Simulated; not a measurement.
System: TiGe2, space group P1, 3 atoms in the cell.

```cif
data_structure
_symmetry_space_group_name_H-M 'P 1'
_symmetry_Int_Tables_number 1
_cell_length_a 3.6148
_cell_length_b 3.7025
_cell_length_c 4.6754
_cell_angle_alpha 91.681
_cell_angle_beta 91.810
_cell_angle_gamma 121.548
_cell_volume 53.22
loop_
_atom_site_label
_atom_site_type_symbol
_atom_site_fract_x
_atom_site_fract_y
_atom_site_fract_z
_atom_site_occupancy
Ti1 Ti 0.01336 0.95403 0.94291 1
Ge1 Ge 0.27520 0.60500 0.42682 1
Ge2 Ge 0.63300 0.28758 0.64809 1
```

Computed with an electronic-structure code: DFT with r2SCAN, PAW plane waves, no spin polarisation, 6×6×4 k mesh, 500 eV cutoff.

What will the density of states look like?

It is a metal. The density of states at the Fermi level is about 3.6 per eV and cell (mean within 0.25 eV), or 1.2 per atom. By projected weight, the states within 0.3 eV of the Fermi level are Ti 3d (80 %) and Ge 4p (15 %). The tallest peak in the window is at 0.8 eV; by projected weight it is Ti 3d (80 %) and Ge 4p (15 %).

The structure was built from a prototype or by substitution, so it need not be a known phase. The atoms aren't at rest in this cell (largest force 2.5 eV/Å), so the relaxed material can differ. The cell is at 13 GPa in this functional.

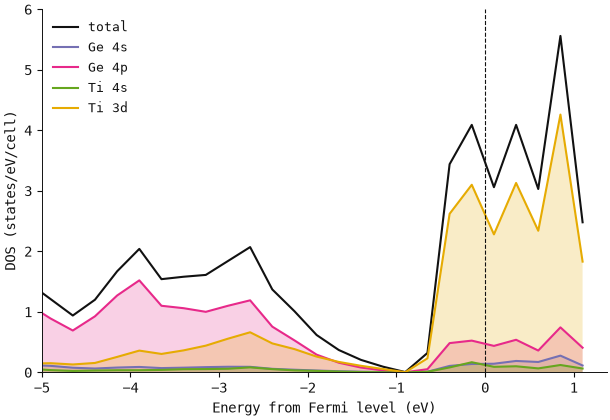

Density of states. Energies are counted from the Fermi level. The partial curves are projected on Löwdin-orthogonalised atomic shells.

Run time: the run behind this (3 atoms in its input) took 63 s (wall time) on 2 threads (processor not recorded). The program was a development build.
